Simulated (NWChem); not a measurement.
# Geometry relaxation of TiF4 (part 1 of 4)

The run: geometry relaxation of TiF4. Method and program: HF/6-31G*, RHF (NWChem 7.3.0).

The geometry comes from this level: PBE0-D4/def2-TZVP.

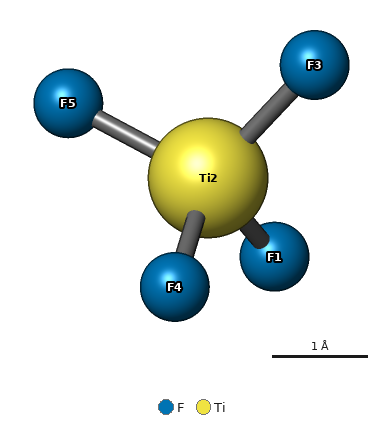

The starting structure (ball-and-stick view, seen at a tilt; atoms are numbered from 1 in the order of the input). Sticks mark near contacts. Bond lengths as drawn: F–Ti 1.74 Å.

## Input
```
start a
title "F4Ti"
memory stack 880 mb heap 220 mb global 1100 mb
geometry units atomic
 F      0.33079656    -1.42993686     2.94137761
 Ti    -0.00001890     0.00007559     0.00003779
 F     -2.36240332     2.28097502     0.15027102
 F     -0.80816027    -2.26908864    -2.23683102
 F      2.83976704     1.41801269    -0.85485541
end
basis spherical bse
 * library 6-31G*
end
scf
 thresh 1e-07
 maxiter 80
 print low
end
driver
 maxiter 60
end
freq
 temp 2 298.15 573.15
end
task scf optimize
task scf frequencies
```

Machine: 1 thread of Intel Xeon @ 2.50GHz (Skylake/Cascade Lake), 12 GiB of memory available, shared host.

Run as:
```bash
nwchem a.nw > a.out
```

## Log
```
Northwest Computational Chemistry Package (NWChem) 7.3.0
             --------------------------------------------------------

           Job information
           ---------------

    nwchem branch   = 7.3.0
    use scalapack   = T
    input           = a.nw
    prefix          = a.
    data base       = ./a.db
    status          = startup
    nproc           =        1

           Memory information
           ------------------

    heap     =     28835836 doubles =      220.0 Mbytes
    stack    =    115343361 doubles =      880.0 Mbytes
    global   =    144179200 doubles =     1100.0 Mbytes (distinct from heap & stack)
    total    =    288358397 doubles =     2200.0 Mbytes
    verify   = yes
    hardfail = no

           Directory information
           ---------------------

  0 permanent = .
  0 scratch   = .

                                NWChem Input Module
                                -------------------

                                       F4Ti
                                       ----
 C1  symmetry detected

          ------
          auto-z
          ------
  Looking for out-of-plane bends
  no constraints, skipping    0.0000000000000000
  no constraints, skipping    0.0000000000000000

                             Geometry "geometry" -> ""
                             -------------------------

 Output coordinates in a.u. (scale by  1.000000000 to convert to a.u.)

  No.       Tag          Charge          X              Y              Z
 ---- ---------------- ---------- -------------- -------------- --------------
    1 F                    9.0000    -2.74079594     1.56010719     0.92734640
    2 Ti                  22.0000     0.00003200     0.00004145     0.00003227
    3 F                    9.0000     2.40229659     2.19343164    -0.47335626
    4 F                    9.0000    -0.56121316    -1.63163204    -2.79790024
    5 F                    9.0000     0.89963429    -2.12200811     2.34383123

      Atomic Mass
      -----------

      F                 18.998400
      Ti                45.948000

 Effective nuclear repulsion energy (a.u.)     331.4691486227

            Nuclear Dipole moment (a.u.)
            ----------------------------
        X                 Y               Z
 ---------------- ---------------- ----------------
     0.0000000000     0.0000000000     0.0000000000

                                Z-matrix (autoz)
                                --------

 Units are Angstrom for bonds and degrees for angles

      Type          Name      I     J     K     L     M      Value
      ----------- --------  ----- ----- ----- ----- ----- ----------
    1 Stretch                  1     2                       1.73953
    2 Stretch                  2     3                       1.73953
    3 Stretch                  2     4                       1.73952
    4 Stretch                  2     5                       1.73952
    5 Bend                     1     2     3               109.46771
    6 Bend                     1     2     4               109.47046
    7 Bend                     1     2     5               109.47581
    8 Bend                     3     2     4               109.47513
    9 Bend                     3     2     5               109.47671
   10 Bend                     4     2     5               109.46150

            XYZ format geometry
            -------------------
     5
 geometry
 F                    -1.45036686     0.82557323     0.49073062
 Ti                    0.00001693     0.00002193     0.00001708
 F                     1.27124070     1.16071412    -0.25048937
 F                    -0.29698124    -0.86342256    -1.48058515
 F                     0.47606600    -1.12291842     1.24030216

 ==============================================================================
                                internuclear distances
 ------------------------------------------------------------------------------
       center one      |      center two      | atomic units |       a.u.
 ------------------------------------------------------------------------------
    2 Ti               |   1 F                |     3.28723  |     3.28723
    3 F                |   2 Ti               |     3.28724  |     3.28724
    4 F                |   2 Ti               |     3.28721  |     3.28721
    5 F                |   2 Ti               |     3.28721  |     3.28721
 ------------------------------------------------------------------------------
                         number of included internuclear distances:          4
 ==============================================================================

 ==============================================================================
                                 internuclear angles
 ------------------------------------------------------------------------------
        center 1       |       center 2       |       center 3       |  degrees
 ------------------------------------------------------------------------------
    1 F                |   2 Ti               |   3 F                |   109.47
    1 F                |   2 Ti               |   4 F                |   109.47
    1 F                |   2 Ti               |   5 F                |   109.48
    3 F                |   2 Ti               |   4 F                |   109.48
    3 F                |   2 Ti               |   5 F                |   109.48
    4 F                |   2 Ti               |   5 F                |   109.46
 ------------------------------------------------------------------------------
                            number of included internuclear angles:          6
 ==============================================================================

 Summary of "ao basis" -> "" (spherical)
 ------------------------------------------------------------------------------
       Tag                 Description            Shells   Functions and Types
 ---------------- ------------------------------  ------  ---------------------
 *                           6-31G*                   on all atoms

                           NWChem Geometry Optimization
                           ----------------------------

                                       F4Ti

  no constraints, skipping    0.0000000000000000
 maximum gradient threshold         (gmax) =   0.000450
 rms gradient threshold             (grms) =   0.000300
 maximum cartesian step threshold   (xmax) =   0.001800
 rms cartesian step threshold       (xrms) =   0.001200
 fixed trust radius                (trust) =   0.300000
 maximum step size to saddle      (sadstp) =   0.100000
 energy precision                  (eprec) =   1.0D-07
 maximum number of steps          (nptopt) =   60
 initial hessian option           (inhess) =    0
 line search option               (linopt) =    1
 hessian update option            (modupd) =    1
 saddle point option              (modsad) =    0
 initial eigen-mode to follow     (moddir) =    0
 initial variable to follow       (vardir) =    0
 follow first negative mode     (firstneg) =    T
 apply conjugacy                    (opcg) =    F
 source of zmatrix                         =   autoz

          -------------------
          Energy Minimization
          -------------------

 Names of Z-matrix variables
    1              2              3              4              5
    6              7              8              9             10

 Variables with the same non-blank name are constrained to be equal

 Using diagonal initial Hessian
 Scaling for Hessian diagonals: bonds = 1.00  angles = 0.25  torsions = 0.10

          --------
          Step   0
          --------

                         Geometry "geometry" -> "geometry"
                         ---------------------------------

 Output coordinates in a.u. (scale by  1.000000000 to convert to a.u.)

  No.       Tag          Charge          X              Y              Z
 ---- ---------------- ---------- -------------- -------------- --------------
    1 F                    9.0000    -2.74079594     1.56010719     0.92734640
    2 Ti                  22.0000     0.00003200     0.00004145     0.00003227
    3 F                    9.0000     2.40229659     2.19343164    -0.47335626
    4 F                    9.0000    -0.56121316    -1.63163204    -2.79790024
    5 F                    9.0000     0.89963429    -2.12200811     2.34383123

      Atomic Mass
      -----------

      F                 18.998400
      Ti                45.948000

 Effective nuclear repulsion energy (a.u.)     331.4691486227

            Nuclear Dipole moment (a.u.)
            ----------------------------
        X                 Y               Z
 ---------------- ---------------- ----------------
     0.0000000000     0.0000000000     0.0000000000

                      Basis "ao basis" -> "ao basis" (spherical)
                      -----
  [basis functions not shown]

 Summary of "ao basis" -> "ao basis" (spherical)
 ------------------------------------------------------------------------------
       Tag                 Description            Shells   Functions and Types
 ---------------- ------------------------------  ------  ---------------------
 F                           6-31G*                  6       14   3s2p1d
 Ti                          6-31G*                 12       34   5s4p2d1f

                                 NWChem SCF Module
                                 -----------------

                                       F4Ti

  ao basis        = "ao basis"
  functions       =    90
  atoms           =     5
  closed shells   =    29
  open shells     =     0
  charge          =   0.00
  wavefunction    = RHF
  input vectors   = atomic
  output vectors  = ./a.movecs
  use symmetry    = F
  symmetry adapt  = F

 Forming initial guess at       0.1s

 Starting SCF solution at       1.3s

       Final RHF  results
       ------------------

         Total SCF energy =  -1246.364562434473
      One-electron energy =  -2377.365309419116
      Two-electron energy =    799.531598361978
 Nuclear repulsion energy =    331.469148622665

        Time for solution =     52.4s

                              NWChem Gradients Module
                              -----------------------

                         RHF ENERGY GRADIENTS

    atom               coordinates                        gradient
                 x          y          z           x          y          z
   1 F      -2.740796   1.560107   0.927346   -0.014497   0.008254   0.004902
   2 Ti      0.000032   0.000041   0.000032    0.000006   0.000004   0.000008
   3 F       2.402297   2.193432  -0.473356    0.012705   0.011607  -0.002505
   4 F      -0.561213  -1.631632  -2.797900   -0.002969  -0.008636  -0.014794
   5 F       0.899634  -2.122008   2.343831    0.004756  -0.011229   0.012389

  no constraints, skipping    0.0000000000000000

@ ---- ---------------- -------- -------- -------- -------- -------- --------
@    0   -1246.36456243  0.0D+00  0.01739  0.01100  0.00000  0.00000     61.3

                                Z-matrix (autoz)
                                --------

 Units are Angstrom for bonds and degrees for angles

      Type          Name      I     J     K     L     M      Value     Gradient
      ----------- --------  ----- ----- ----- ----- ----- ---------- ----------
    1 Stretch                  1     2                       1.73953    0.01739
    2 Stretch                  2     3                       1.73953    0.01739
    3 Stretch                  2     4                       1.73952    0.01739
    4 Stretch                  2     5                       1.73952    0.01738
    5 Bend                     1     2     3               109.46771   -0.00000
    6 Bend                     1     2     4               109.47046   -0.00000
    7 Bend                     1     2     5               109.47581    0.00000
    8 Bend                     3     2     4               109.47513    0.00000
    9 Bend                     3     2     5               109.47671    0.00001
   10 Bend                     4     2     5               109.46150   -0.00001

  no constraints, skipping    0.0000000000000000
  no constraints, skipping    0.0000000000000000
  no constraints, skipping    0.0000000000000000
                                 NWChem SCF Module
                                 -----------------

                                       F4Ti

  ao basis        = "ao basis"
  functions       =    90
  atoms           =     5
  closed shells   =    29
  open shells     =     0
  charge          =   0.00
  wavefunction    = RHF
  input vectors   = ./a.movecs
  output vectors  = ./a.movecs
  use symmetry    = F
  symmetry adapt  = F

 Forming initial guess at      61.3s

 Starting SCF solution at      61.3s

       Final RHF  results
       ------------------

         Total SCF energy =  -1246.365915361856
      One-electron energy =  -2384.805830153554
      Two-electron energy =    803.368161089104
 Nuclear repulsion energy =    335.071753702594

        Time for solution =     38.7s

 Line search:
     step= 1.00 grad=-2.5D-03 hess= 1.1D-03 energy=  -1246.365915 mode=downhill
 new step= 1.11                   predicted energy=  -1246.365929
  no constraints, skipping    0.0000000000000000
  no constraints, skipping    0.0000000000000000
  no constraints, skipping    0.0000000000000000
  no constraints, skipping    0.0000000000000000

          --------
          Step   1
          --------

                         Geometry "geometry" -> "geometry"
                         ---------------------------------

 Output coordinates in a.u. (scale by  1.000000000 to convert to a.u.)

  No.       Tag          Charge          X              Y              Z
 ---- ---------------- ---------- -------------- -------------- --------------
    1 F                    9.0000    -2.70803227     1.54140878     0.91629279
    2 Ti                  22.0000     0.00000811     0.00001152     0.00000749
    3 F                    9.0000     2.37358529     2.16712712    -0.46769817
    4 F                    9.0000    -0.55450024    -1.61206020    -2.76453015
    5 F                    9.0000     0.88889288    -2.09654709     2.31588143

      Atomic Mass
      -----------

      F                 18.998400
      Ti                45.948000

 Effective nuclear repulsion energy (a.u.)     335.4806196920

            Nuclear Dipole moment (a.u.)
            ----------------------------
        X                 Y               Z
 ---------------- ---------------- ----------------
    -0.0003105414    -0.0003890621    -0.0003221560

                                 NWChem SCF Module
                                 -----------------

                                       F4Ti

  ao basis        = "ao basis"
  functions       =    90
  atoms           =     5
  closed shells   =    29
  open shells     =     0
  charge          =   0.00
  wavefunction    = RHF
  input vectors   = ./a.movecs
  output vectors  = ./a.movecs
  use symmetry    = F
  symmetry adapt  = F

 Forming initial guess at     100.1s

 Starting SCF solution at     100.1s

       Final RHF  results
       ------------------

         Total SCF energy =  -1246.365923926157
      One-electron energy =  -2385.650397312204
      Two-electron energy =    803.803853694091
 Nuclear repulsion energy =    335.480619691957

        Time for solution =     30.4s

                              NWChem Gradients Module
                              -----------------------

                         RHF ENERGY GRADIENTS

    atom               coordinates                        gradient
                 x          y          z           x          y          z
   1 F      -2.708032   1.541409   0.916293    0.000337  -0.000190  -0.000115
   2 Ti      0.000008   0.000012   0.000007    0.000001   0.000001   0.000002
   3 F       2.373585   2.167127  -0.467698   -0.000296  -0.000266   0.000058
   4 F      -0.554500  -1.612060  -2.764530    0.000069   0.000198   0.000347
   5 F       0.888893  -2.096547   2.315881   -0.000111   0.000257  -0.000292

  no constraints, skipping    0.0000000000000000

  ---- ---------------- -------- -------- -------- -------- -------- --------
@    1   -1246.36592393 -1.4D-03  0.00041  0.00026  0.02030  0.03337    140.3
                                     ok       ok

                                Z-matrix (autoz)
                                --------

 Units are Angstrom for bonds and degrees for angles
```
